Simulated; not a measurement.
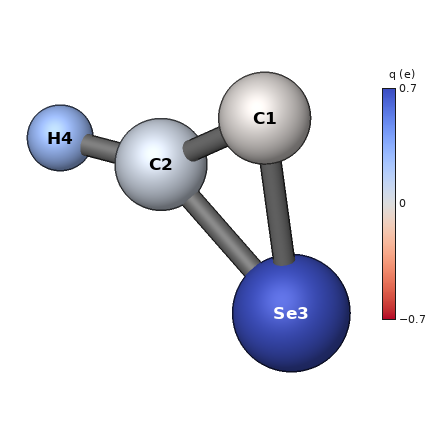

Atoms are coloured by their Mulliken charges. The species has charge +1 and is a spin singlet. The computed structure is the end point of a PBE0-D4/def2-TZVP optimisation. No frequency run is at hand to confirm it as a minimum. Properties computed with RKS PBE0-D4/def2-TZVP.

Which atom carries the highest charge (most positive or least negative)?

Answer. Se3 (0.69 e).

And the lowest?

Answer. C1 (−0.02 e).

List the Mulliken charges.

```csv
atom,value (e)
C1,−0.02
C2,0.06
Se3,0.69
H4,0.28
```

Mulliken values depend strongly on the basis set and can even reverse the polarity of a bond.

The PBE0-D4/def2-TZVP run behind this (4 atoms in its input) took 12 s (wall time) on 2 threads of Arm Neoverse V2. The host was shared, so the time is rough. The program was a development build.
